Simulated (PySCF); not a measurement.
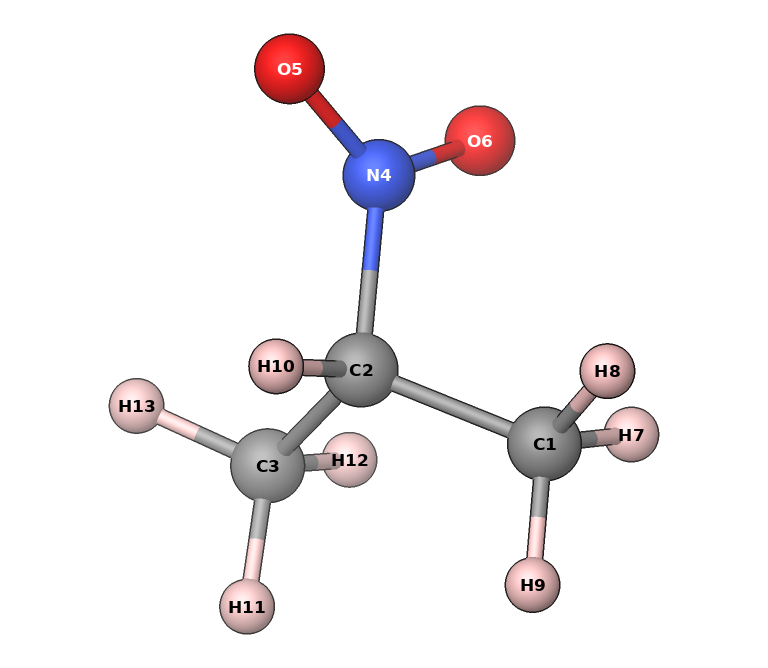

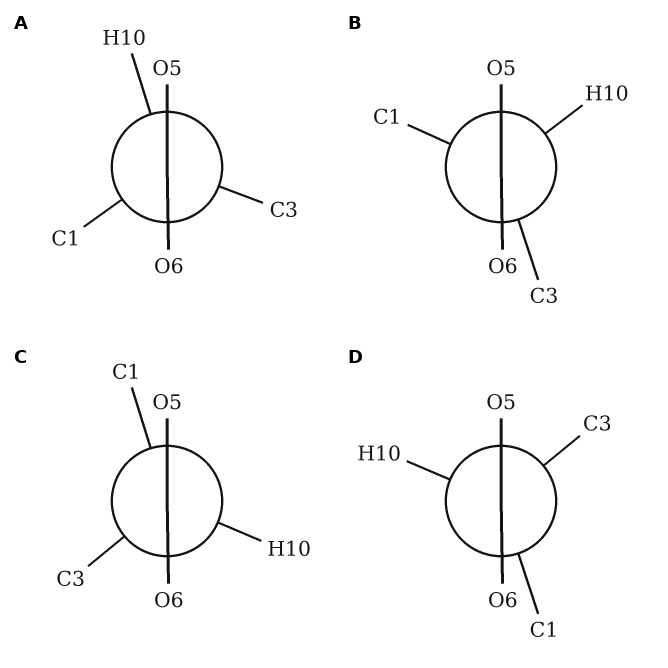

Distant atoms are faded towards the background colour. Bonds that would overlap in a projection are set slightly apart. The geometry was computed by an optimisation with PBE0-D3(BJ)/def2-SVP. No frequency run is at hand to confirm it as a minimum.

**Which Newman projection shows the view along N4–C2, with N4 in front?**

A. The torsion angle O5–N4–C2–C1 is −126°, anticlinal.

Timing: the PBE0-D3(BJ)/def2-SVP geometry optimisation behind this (13 atoms in its input) needed 49 s of wall time on one thread of Arm Neoverse V1, with a peak memory of 0.5 GiB. The host was shared with other jobs.
